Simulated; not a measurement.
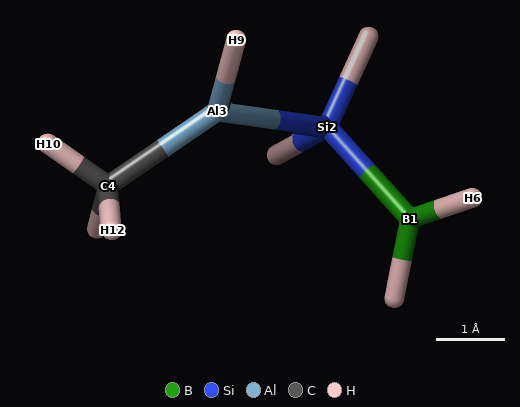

**Figure 1.** The input geometry (stick view, seen at a tilt; atoms are numbered from 1 in the order of the input). Sticks mark near contacts.

Nudged elastic band, with input and output: CH8AlBSi

CH8AlBSi, SMILES B[SiH2][AlH][CH3], computed with RKS B3LYP/def2-SVP.

One setting was made poor on purpose. It belongs to a series of runs on one base structure; here: band between the two ends. Figures and captions count atoms from 1; the log counts them from 0 in places.

**The program's output**
```
Engine: dft, aarch64-unknown-linux-gnu
Functional definition: B3LYP
  parameter a0 = 0.2
  parameter ax = 0.72
  parameter ac = 0.81
  exchange = (1 - a0 - ax)*slater_x + ax*b88_x + a0*exact_x
  correlation = (1 - ac)*vwn_rpa_c + ac*lyp_c
1110 factors; integrals over basis functions are off by at most 4.6e-4 eV
mean field evaluation 1: about -16305.5805 eV, gradient 5.1e1 eV
mean field evaluation 2: about -16301.0198 eV, gradient 6.1e1 eV
mean field evaluation 4: about -16312.5554 eV, gradient 1.6e0 eV
mean field evaluation 8: about -16312.5731 eV, gradient 1.5e-1 eV
mean field evaluation 16: about -16312.5732 eV, gradient 6.4e-5 eV
mean field -16312.57318886 eV, -599.4760076313 hartree, gradient 6.4e-5 eV, S^2 0.000000; 0 other end points of the search recorded, 0 dependent functions left out
the calculation of the forces begins
reference -16312.57349223 eV, -599.4760187802 hartree; 23, 23 occupied and 81, 81 virtual orbitals, 1110 factors
1110 factors; integrals over basis functions are off by at most 8.6e-4 eV
mean field evaluation 32: about -16312.5731 eV, gradient 6.5e-5 eV
mean field -16312.57313109 eV, -599.4760055085 hartree, gradient 6.5e-5 eV, S^2 0.000000; 0 other end points of the search recorded, 0 dependent functions left out
[... from here on the field's lines of each further geometry are left out, up to the last ...]
NEB iter   1: max|band force component| = 1.802e1 eV/Å  barrier→ = 4.0255 eV  barrier← = 4.0255 eV  Δτ_max = 0.2000 Å  (125 SCF iters)
NEB iter   2: max|band force component| = 2.130e0 eV/Å  barrier→ = 0.2023 eV  barrier← = 0.2023 eV  Δτ_max = 0.2000 Å  (82 SCF iters)
NEB iter   3: max|band force component| = 9.594e-1 eV/Å  barrier→ = 0.1106 eV  barrier← = 0.1105 eV  Δτ_max = 0.0771 Å  (81 SCF iters)
NEB iter   4: max|band force component| = 2.270e-1 eV/Å  barrier→ = 0.0478 eV  barrier← = 0.0478 eV  CI = image 2  Δτ_max = 0.1306 Å  (75 SCF iters)
NEB iter   5: max|band force component| = 1.362e-1 eV/Å  barrier→ = 0.0388 eV  barrier← = 0.0388 eV  CI = image 2  Δτ_max = 0.0739 Å  (74 SCF iters)
NEB iter   6: max|band force component| = 8.088e-2 eV/Å  barrier→ = 0.0299 eV  barrier← = 0.0299 eV  CI = image 2  Δτ_max = 0.0827 Å  (71 SCF iters)
NEB iter   7: max|band force component| = 5.293e-2 eV/Å  barrier→ = 0.0234 eV  barrier← = 0.0233 eV  CI = image 2  Δτ_max = 0.0964 Å  (72 SCF iters)
NEB iter   8: max|band force component| = 6.146e-2 eV/Å  barrier→ = 0.0174 eV  barrier← = 0.0173 eV  CI = image 2  Δτ_max = 0.0483 Å  (72 SCF iters)
NEB iter   9: max|band force component| = 6.037e-2 eV/Å  barrier→ = 0.0143 eV  barrier← = 0.0142 eV  CI = image 2  Δτ_max = 0.0483 Å  (72 SCF iters)
NEB iter  10: max|band force component| = 5.693e-1 eV/Å  barrier→ = 0.0119 eV  barrier← = 0.0118 eV  CI = image 1  Δτ_max = 0.0241 Å  (71 SCF iters)
NEB iter  11: max|band force component| = 2.912e-1 eV/Å  barrier→ = 0.0131 eV  barrier← = 0.0131 eV  CI = image 2  Δτ_max = 0.0483 Å  (74 SCF iters)
NEB iter  12: max|band force component| = 4.846e-2 eV/Å  barrier→ = 0.0097 eV  barrier← = 0.0097 eV  CI = image 2  Δτ_max = 0.0614 Å  (74 SCF iters)
NEB iter  13: max|band force component| = 7.756e-2 eV/Å  barrier→ = 0.0085 eV  barrier← = 0.0084 eV  CI = image 2  Δτ_max = 0.0308 Å  (71 SCF iters)
NEB iter  14: max|band force component| = 6.070e-2 eV/Å  barrier→ = 0.0082 eV  barrier← = 0.0081 eV  CI = image 2  Δτ_max = 0.0170 Å  (71 SCF iters)
the calculation of the forces begins
reference -16312.57011304 eV, -599.4758945969 hartree; 23, 23 occupied and 81, 81 virtual orbitals, 1110 factors
1110 factors; integrals over basis functions are off by at most 5.6e-4 eV
mean field evaluation 352: about -16312.5500 eV, gradient 1.5e0 eV
mean field -16312.56534977 eV, -599.4757195501 hartree, gradient 1.0e-5 eV, S^2 0.000000; 1 other end points of the search recorded, 0 dependent functions left out
the calculation of the forces begins
reference -16312.56565269 eV, -599.4757306824 hartree; 23, 23 occupied and 81, 81 virtual orbitals, 1110 factors
NEB iter  15: max|band force component| = 9.275e-3 eV/Å  barrier→ = 0.0078 eV  barrier← = 0.0078 eV  CI = image 2  Δτ_max = 0.0000 Å  (143 SCF iters)
```

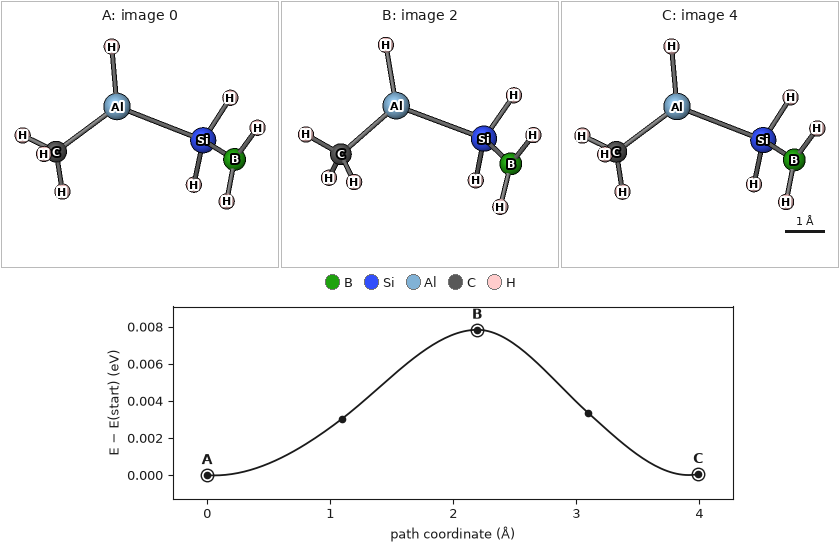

**Figure 2.** Images of the last band (counted from 0; ball-and-stick, seen at a tilt) above the energy along the path; the line is a cubic interpolation that uses the forces. The highest image is number 2, 0.008 eV above the start and 0.008 eV above the end (the climbing image); start and end have the same energy. The path is 3.99 Å long. The band converged in 15 iterations.

```
Total energy: -16312.56565269 eV, -599.4757306824 hartree
Atom 0 at    -1.715358     1.577060    -0.387315 Å, force     0.003468    -0.000598     0.009274 eV/Å
Atom 1 at    -1.315101     0.274777     1.051954 Å, force     0.001241     0.003709    -0.005583 eV/Å
Atom 2 at     1.097220    -0.226163     0.656912 Å, force     0.001772     0.002749    -0.001109 eV/Å
Atom 3 at     1.653645    -1.255060    -0.921037 Å, force    -0.000812    -0.002325    -0.000444 eV/Å
Atom 4 at    -2.011801     1.197969    -1.494913 Å, force     0.001698     0.004215     0.000722 eV/Å
Atom 5 at    -1.537359     2.760552    -0.224354 Å, force    -0.003495    -0.004836    -0.003237 eV/Å
Atom 6 at    -1.472177     0.788865     2.448115 Å, force    -0.000916    -0.002918     0.000475 eV/Å
Atom 7 at    -2.046874    -1.027719     0.927859 Å, force    -0.000353    -0.000416    -0.001246 eV/Å
Atom 8 at     2.167626     0.289765     1.716519 Å, force    -0.001425     0.001330    -0.002871 eV/Å
Atom 9 at     1.301637    -2.300262    -0.842962 Å, force    -0.003855    -0.001084     0.002258 eV/Å
Atom 10 at     1.207489    -0.851437    -1.847062 Å, force     0.002745    -0.002139     0.001985 eV/Å
Atom 11 at     2.747954    -1.283647    -1.049814 Å, force    -0.000069     0.002312    -0.000224 eV/Å
Dipole moment:     0.150793    -0.136036    -0.108630 e Å
this run last wrote the band of iteration 15 to [file]
```

**The last band as extended XYZ (Å, eV, eV/Å)**
```
12
Properties=species:S:1:pos:R:3:forces:R:3 image=0 energy=-16312.57319
B    -1.6787    1.7924   -0.2789   -0.0008   0.0117  -0.0032
Si   -1.3888    0.2426    0.9188    0.0043  -0.0062   0.0048
Al    1.0357   -0.2168    0.5589   -0.0001   0.0004   0.0002
C     1.6703   -1.4382   -0.8407    0.0018  -0.0016  -0.0053
H    -1.9384    1.6318   -1.4472   -0.0006  -0.0012  -0.0013
H    -1.4642    2.9180    0.1017   -0.0015  -0.0022  -0.0007
H    -1.5881    0.5187    2.3764   -0.0003   0.0003   0.0013
H    -2.1448   -0.9952    0.5460   -0.0017  -0.0014  -0.0009
H     2.0962    0.5252    1.4857    0.0002  -0.0001   0.0002
H     2.3701   -2.1844   -0.4238   -0.0009   0.0004   0.0007
H     0.8653   -1.9778   -1.3638    0.0002  -0.0002   0.0013
H     2.2423   -0.8716   -1.5992   -0.0005   0.0000   0.0029
12
Properties=species:S:1:pos:R:3:forces:R:3 image=1 energy=-16312.57014
B    -1.7037    1.6890   -0.3414   -0.0018  -0.0004  -0.0017
Si   -1.3476    0.2708    0.9957    0.0041  -0.0010   0.0023
Al    1.0657   -0.2248    0.6100   -0.0002   0.0057  -0.0009
C     1.6573   -1.3309   -0.9000    0.0015  -0.0018  -0.0015
H    -1.9767    1.4026   -1.4824    0.0015   0.0030   0.0016
H    -1.5231    2.8538   -0.0801    0.0007  -0.0004   0.0014
H    -1.5249    0.6744    2.4256   -0.0029  -0.0022  -0.0025
H    -2.0887   -1.0090    0.7526   -0.0026   0.0011   0.0004
H     2.1398    0.3459    1.6372   -0.0002   0.0008  -0.0008
H     1.8671   -2.3569   -0.5429    0.0027  -0.0028  -0.0006
H     0.9115   -1.4155   -1.7066    0.0005  -0.0027   0.0023
H     2.6002   -0.9548   -1.3338   -0.0032   0.0006   0.0001
12
Properties=species:S:1:pos:R:3:forces:R:3 image=2 energy=-16312.56535
B    -1.7154    1.5771   -0.3873    0.0035  -0.0006   0.0093
Si   -1.3151    0.2748    1.0520    0.0012   0.0037  -0.0056
Al    1.0972   -0.2262    0.6569    0.0018   0.0027  -0.0011
C     1.6536   -1.2551   -0.9210   -0.0008  -0.0023  -0.0004
H    -2.0118    1.1980   -1.4949    0.0017   0.0042   0.0007
H    -1.5374    2.7606   -0.2244   -0.0035  -0.0048  -0.0032
H    -1.4722    0.7889    2.4481   -0.0009  -0.0029   0.0005
H    -2.0469   -1.0277    0.9279   -0.0004  -0.0004  -0.0012
H     2.1676    0.2898    1.7165   -0.0014   0.0013  -0.0029
H     1.3016   -2.3003   -0.8430   -0.0039  -0.0011   0.0023
H     1.2075   -0.8514   -1.8471    0.0027  -0.0021   0.0020
H     2.7480   -1.2836   -1.0498   -0.0001   0.0023  -0.0002
12
Properties=species:S:1:pos:R:3:forces:R:3 image=3 energy=-16312.56981
B    -1.7254    1.5954   -0.3568   -0.0017   0.0012   0.0009
Si   -1.3263    0.2531    1.0437    0.0001  -0.0031  -0.0015
Al    1.0910   -0.1971    0.6217   -0.0003   0.0018  -0.0002
C     1.6550   -1.3136   -0.8916    0.0010  -0.0017  -0.0005
H    -2.0221    1.2486   -1.4748    0.0007   0.0010  -0.0006
H    -1.5439    2.7730   -0.1610   -0.0011  -0.0005   0.0014
H    -1.4796    0.7278    2.4542    0.0009  -0.0003   0.0005
H    -2.0495   -1.0496    0.8841    0.0004   0.0007  -0.0003
H     2.1718    0.4764    1.5765    0.0006   0.0026  -0.0018
H     0.9559   -2.1410   -1.0981   -0.0020   0.0007  -0.0011
H     1.6850   -0.6937   -1.8082    0.0024   0.0000   0.0011
H     2.6649   -1.7347   -0.7557   -0.0010  -0.0024   0.0021
12
Properties=species:S:1:pos:R:3:forces:R:3 image=4 energy=-16312.57313
B    -1.7723    1.6881   -0.2855    0.0019   0.0031   0.0011
Si   -1.3411    0.2407    0.9961    0.0057   0.0006   0.0018
Al    1.0757   -0.1433    0.5144    0.0066   0.0031  -0.0024
C     1.6794   -1.4074   -0.8613    0.0017  -0.0014  -0.0070
H    -2.0911    1.4322   -1.4219   -0.0012   0.0006   0.0016
H    -1.5890    2.8463    0.0023   -0.0019  -0.0042  -0.0009
H    -1.4643    0.6103    2.4415   -0.0018   0.0002  -0.0025
H    -2.0611   -1.0504    0.7565   -0.0008  -0.0005  -0.0008
H     2.1569    0.6886    1.3364   -0.0068  -0.0058  -0.0036
H     0.8722   -2.0178   -1.2964    0.0043   0.0044   0.0057
H     2.1619   -0.8525   -1.6882   -0.0026  -0.0046   0.0087
H     2.4496   -2.0902   -0.4599   -0.0050   0.0044  -0.0018
```

This output came from the following input.

**Input file**
```yaml
crystal:
  periodic: [false, false, false]
  atoms:
    - { symbol: B, position_ang: [-1.67869, 1.792383, -0.278931] }
    - { symbol: Si, position_ang: [-1.388833, 0.24258, 0.918816] }
    - { symbol: Al, position_ang: [1.035707, -0.216769, 0.558886] }
    - { symbol: C, position_ang: [1.670287, -1.438186, -0.840673] }
    - { symbol: H, position_ang: [-1.9384, 1.63176, -1.447194] }
    - { symbol: H, position_ang: [-1.464203, 2.91796, 0.101744] }
    - { symbol: H, position_ang: [-1.588063, 0.518684, 2.376447] }
    - { symbol: H, position_ang: [-2.144779, -0.995181, 0.545989] }
    - { symbol: H, position_ang: [2.096178, 0.525246, 1.485654] }
    - { symbol: H, position_ang: [2.37014, -2.184383, -0.423812] }
    - { symbol: H, position_ang: [0.865257, -1.977818, -1.363786] }
    - { symbol: H, position_ang: [2.2423, -0.871576, -1.599238] }
basis:
  gaussian: { orbitals: def2-SVP }
hamiltonian:
  xc: b3lyp
neb:
  order_check: false
  images: 3
  f_tol: 0.03
  max_iterations: 60
  climbing: true
  final_atoms:
    - { symbol: B, position_ang: [-1.77233789, 1.68809139, -0.28554861] }
    - { symbol: Si, position_ang: [-1.34112669, 0.24070823, 0.99612173] }
    - { symbol: Al, position_ang: [1.07573616, -0.14325189, 0.5144435] }
    - { symbol: C, position_ang: [1.67941624, -1.40740193, -0.86130335] }
    - { symbol: H, position_ang: [-2.0910601, 1.43221514, -1.42190688] }
    - { symbol: H, position_ang: [-1.58899263, 2.846349, 0.00225403] }
    - { symbol: H, position_ang: [-1.46425015, 0.61027413, 2.44153314] }
    - { symbol: H, position_ang: [-2.06113994, -1.05041315, 0.75648876] }
    - { symbol: H, position_ang: [2.15691577, 0.68859458, 1.33639755] }
    - { symbol: H, position_ang: [0.87221768, -2.0177554, -1.29641576] }
    - { symbol: H, position_ang: [2.16187351, -0.85252103, -1.68822678] }
    - { symbol: H, position_ang: [2.44964906, -2.09018905, -0.45993532] }
  initial_path:
    images:
      - { positions_ang: [[-1.67869, 1.792383, -0.278931], [-1.388833, 0.24258, 0.918816], [1.035707, -0.216769, 0.558886], [1.670287, -1.438186, -0.840673], [-1.9384, 1.63176, -1.447194], [-1.464203, 2.91796, 0.101744], [-1.588063, 0.518684, 2.376447], [-2.144779, -0.995181, 0.545989], [2.096178, 0.525246, 1.485654], [2.37014, -2.184383, -0.423812], [0.865257, -1.977818, -1.363786], [2.2423, -0.871576, -1.599238]] }
      - { positions_ang: [[-1.6783167, 1.61019226, -0.34147786], [-1.28424498, 0.28078807, 0.9816973], [1.03631879, -0.26354682, 0.62834478], [1.66259777, -1.35050952, -0.90082881], [-1.81038956, 1.34806, -1.49561578], [-1.77852467, 2.75303634, -0.04802285], [-1.43282342, 0.78297125, 2.34926896], [-2.06536509, -0.92822463, 0.80272695], [2.13945196, 0.29474407, 1.66558935], [1.71282865, -2.18197719, -0.74753916], [1.10196454, -1.26027748, -1.59118608], [2.47340372, -1.14055635, -1.26905483]] }
      - { positions_ang: [[-1.67794339, 1.42800151, -0.40402471], [-1.17965696, 0.31899614, 1.0445786], [1.03693059, -0.31032465, 0.69780357], [1.65490854, -1.26283304, -0.96098462], [-1.68237913, 1.06436, -1.54403755], [-2.09284633, 2.58811268, -0.1977897], [-1.27758385, 1.0472585, 2.32209092], [-1.98595119, -0.86126826, 1.05946489], [2.18272592, 0.06424214, 1.84552471], [1.05551729, -2.17957137, -1.07126631], [1.33867207, -0.54273695, -1.81858615], [2.70450744, -1.4095367, -0.93887165]] }
      - { positions_ang: [[-1.72514064, 1.55804645, -0.34478666], [-1.26039183, 0.27985219, 1.02035016], [1.05633337, -0.22678827, 0.60612353], [1.66716239, -1.33511748, -0.91114398], [-1.88671961, 1.24828757, -1.48297221], [-1.84091948, 2.71723084, -0.09776783], [-1.370917, 0.82876631, 2.38181203], [-2.02354556, -0.9558407, 0.90797682], [2.16982084, 0.37641836, 1.59096113], [0.96386749, -2.09866339, -1.18384103], [1.75027279, -0.69762899, -1.75340647], [2.57707825, -1.74986287, -0.69940349]] }
      - { positions_ang: [[-1.77233789, 1.68809139, -0.28554861], [-1.34112669, 0.24070823, 0.99612173], [1.07573616, -0.14325189, 0.5144435], [1.67941624, -1.40740193, -0.86130335], [-2.0910601, 1.43221514, -1.42190688], [-1.58899263, 2.846349, 0.00225403], [-1.46425015, 0.61027413, 2.44153314], [-2.06113994, -1.05041315, 0.75648876], [2.15691577, 0.68859458, 1.33639755], [0.87221768, -2.0177554, -1.29641576], [2.16187351, -0.85252103, -1.68822678], [2.44964906, -2.09018905, -0.45993532]] }
```

Launched with:
```bash
dft run input.yaml --threads 2 --pin off --max-ram 3072MiB --backend cpu --events-out ev --progress --plain --runs-dir out
```

**Key numbers**

| quantity | value |
| --- | --- |
| outcome | converged |
| highest image above the start | 0.008 eV |
| highest image above the end | 0.008 eV |
| hardware | 2 threads of Arm Neoverse V1, 24 GiB of memory available, shared host |
| wall time | 1.9 min (CPU time 3.6 min) |
| peak memory | 0.21 GiB |

**Remarks**

A deliberately poor setting: few images. Whether the highest image is a saddle point, and of what order, was not checked.
